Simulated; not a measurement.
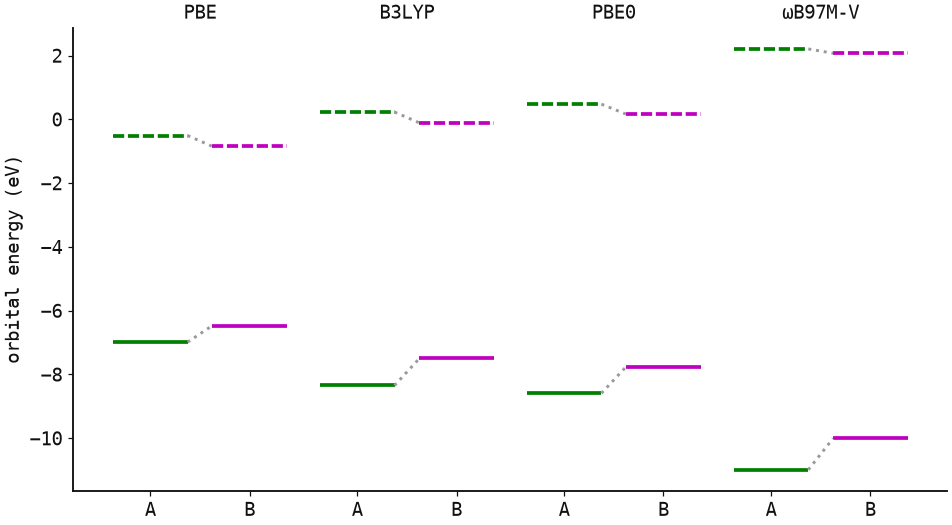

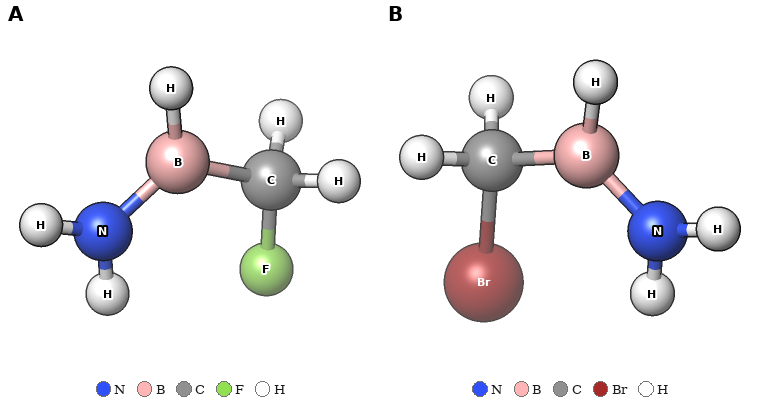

One change: A, CH₅BFN (SMILES NBCF), becomes B, CH₅BBrN (SMILES NBCBr). F on C is replaced by Br. HOMO (solid) and LUMO (dashed) computed in def2-TZVPP at PBE0-D4/def2-TZVP geometries, both minima by their frequencies, gas phase. Empty levels above zero depend strongly on the basis.

**What does the change do to HOMO and LUMO?**

PBE: the HOMO rises by 0.52 eV, the LUMO falls by 0.34 eV, and the separation goes from 6.48 to 5.62 eV. B3LYP: the HOMO rises by 0.85 eV, the LUMO falls by 0.34 eV, and the separation goes from 8.58 to 7.39 eV. PBE0: the HOMO rises by 0.84 eV, the LUMO falls by 0.32 eV, and the separation goes from 9.07 to 7.91 eV. ωB97M-V: the HOMO rises by 0.99 eV, the LUMO falls by 0.13 eV, and the separation goes from 13.20 to 12.08 eV.

**Do the functionals agree on the effect?**

They agree on the direction for both levels; the HOMO shift lies between 0.52 and 0.99 eV and the LUMO shift between −0.34 and −0.13 eV, while the separations themselves differ by up to 6.7 eV between functionals.

Note: one conformer of each flexible molecule.
